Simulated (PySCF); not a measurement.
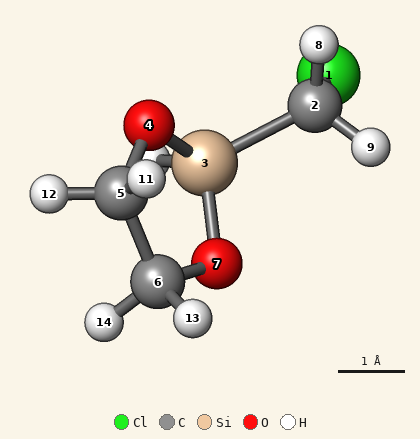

Figure 1. The structure (ball-and-stick view, seen at a tilt; atoms are numbered from 1 in the order of the input). Bond lengths as drawn: C–C 1.55 Å, C–Cl 1.77 Å, C–H 1.09 Å, C–O 1.40 Å, C–Si 1.90 Å, H–Si 1.46 Å and O–Si 1.64 Å.

# NMR shielding calculation of C3H7ClO2Si

The run: NMR shielding calculation of C3H7ClO2Si. Method and program: GIAO B97-D/pcSseg-1 NMR shielding, non-relativistic, IEF-PCM acetone (PySCF 2.14.0).

The geometry comes from this level: GFN2-xTB. It belongs to a series of runs on one base structure; here: solvent acetone; B97-D/pcSseg-1; guess sap. Figures and captions count atoms from 1; the log counts them from 0 in places.

What the program printed
```
final grid: 117320 points
cycle   1  E = -931.2083364861  dE =  7.707e+01  |g| = 1.141e+01  |ddm| = 2.198e+01
cycle   2  E = -793.9041185729  dE =  1.373e+02  |g| = 1.945e+01  |ddm| = 2.477e+01
cycle   3  E = -983.5464807613  dE = -1.896e+02  |g| = 9.316e+00  |ddm| = 1.162e+01
cycle   4  E = -1010.0856017818  dE = -2.654e+01  |g| = 3.685e+00  |ddm| = 1.459e+01
cycle   5  E = -994.6474580651  dE =  1.544e+01  |g| = 8.532e+00  |ddm| = 1.444e+01
cycle   6  E = -1015.8604847985  dE = -2.121e+01  |g| = 3.194e+00  |ddm| = 5.882e+00
cycle   7  E = -1015.5576197023  dE =  3.029e-01  |g| = 2.832e+00  |ddm| = 3.540e+00
cycle   8  E = -1017.8557269936  dE = -2.298e+00  |g| = 1.547e+00  |ddm| = 4.911e+00
cycle   9  E = -1018.4796214050  dE = -6.239e-01  |g| = 3.196e-01  |ddm| = 1.521e+00
cycle  10  E = -1018.4917362730  dE = -1.211e-02  |g| = 2.894e-01  |ddm| = 5.859e-01
cycle  11  E = -1018.5075008159  dE = -1.576e-02  |g| = 9.779e-02  |ddm| = 2.604e-01
cycle  12  E = -1018.5090817339  dE = -1.581e-03  |g| = 3.838e-02  |ddm| = 1.064e-01
cycle  13  E = -1018.5093844167  dE = -3.027e-04  |g| = 7.025e-03  |ddm| = 3.680e-02
cycle  14  E = -1018.5093932555  dE = -8.839e-06  |g| = 2.610e-03  |ddm| = 7.925e-03
cycle  15  E = -1018.5093946464  dE = -1.391e-06  |g| = 7.863e-04  |ddm| = 2.791e-03
cycle  16  E = -1018.5093947918  dE = -1.455e-07  |g| = 2.413e-04  |ddm| = 8.324e-04
cycle  17  E = -1018.5093948055  dE = -1.369e-08  |g| = 2.836e-05  |ddm| = 2.330e-04
cycle  18  E = -1018.5093948057  dE = -1.405e-10  |g| = 1.545e-05  |ddm| = 3.646e-05
converged SCF energy = -1018.5093948057

GIAO shielding tensors (ppm)
atom      isotropic    diamagn.    paramagn.     s11        s22        s33       span
  0 Cl     941.424    1145.881    -204.457    845.891    882.105   1096.276    250.385
  1 C      150.268     253.979    -103.712    130.873    140.433    179.498     48.626
  2 Si     339.088     882.209    -543.121    317.447    346.464    353.353     35.906
  3 O      287.564     399.493    -111.929    239.408    275.147    348.136    108.728
  4 C      114.675     244.542    -129.868     82.528    101.170    160.326     77.797
  5 C      114.674     244.657    -129.983     80.534    102.840    160.648     80.113
  6 O      288.516     399.247    -110.731    244.355    273.438    347.757    103.401
  7 H       28.554      30.362      -1.808     22.593     28.481     34.588     11.995
  8 H       28.567      30.617      -2.050     22.828     28.420     34.452     11.624
  9 H       26.872      29.987      -3.116     23.276     25.476     31.863      8.588
 10 H       27.350      29.240      -1.891     22.742     25.511     33.796     11.054
 11 H       27.371      28.253      -0.882     23.217     25.502     33.394     10.176
 12 H       27.281      28.751      -1.470     23.129     25.456     33.258     10.129
 13 H       27.381      28.608      -1.227     22.687     25.603     33.853     11.166
```

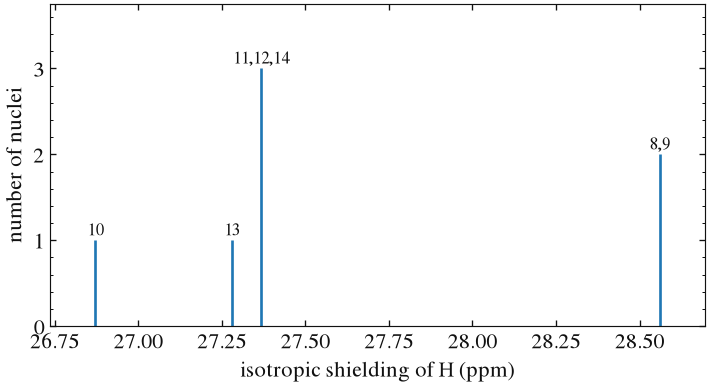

Figure 2. Isotropic shieldings of the hydrogen nuclei in this fixed geometry, labelled by atom number; shielding grows to the right, so chemical shift grows to the left. The least shielded is H10 (26.9 ppm), the most shielded H9 (28.6 ppm).

This output came from the following input.

Input file
```
{"job": {"kind": "nmr", "xc": "B97-D", "basis": "pcSseg-1", "solvent": "acetone", "pop": false, "scf": {"guess": "sap"}}, "charge": 0, "multiplicity": 1}
Cl     3.500735    -1.259160     0.209582
C      2.293407     0.028533     0.396016
Si     0.608018    -0.611076    -0.200359
O     -0.146290     0.455322    -1.187778
C     -1.452897     0.728844    -0.769257
C     -1.713615    -0.028258     0.555776
O     -0.504167    -0.571723     0.999857
H      2.648957     0.870035    -0.192879
H      2.298327     0.305394     1.447454
H      0.691709    -1.924803    -0.825988
H     -1.549997     1.809963    -0.637317
H     -2.148980     0.401678    -1.545589
H     -2.098478     0.635789     1.332790
H     -2.427406    -0.841011     0.395526
```

The first line tells a small driver script what to run in PySCF; the rest is the geometry in Å.

Launch command:
```bash
OMP_NUM_THREADS=1 python <driver script> task.json out
```

Key numbers

| quantity | value |
| --- | --- |
| outcome | converged |
| total energy | −1018.509395 hartree |
| HOMO | −6.40 eV |
| LUMO | −0.36 eV |
| dipole moment | 3.55 D |
| isotropic shielding, Cl | 941.4 ppm |
| isotropic shielding, C | 114.7 to 150.3 ppm |
| isotropic shielding, Si | 339.1 ppm |
| isotropic shielding, O | 287.6 to 288.5 ppm |
| isotropic shielding, H | 26.9 to 28.6 ppm |
| hardware | 1 CPU thread, shared host |
| wall time | 60 s |
| peak memory | 0.8 GiB |

Remarks

Settings noted for this run: solvent acetone; B97-D/pcSseg-1; guess sap.

Hardware used: one thread of Intel Xeon at 2.5 GHz. The machine was shared with other jobs.
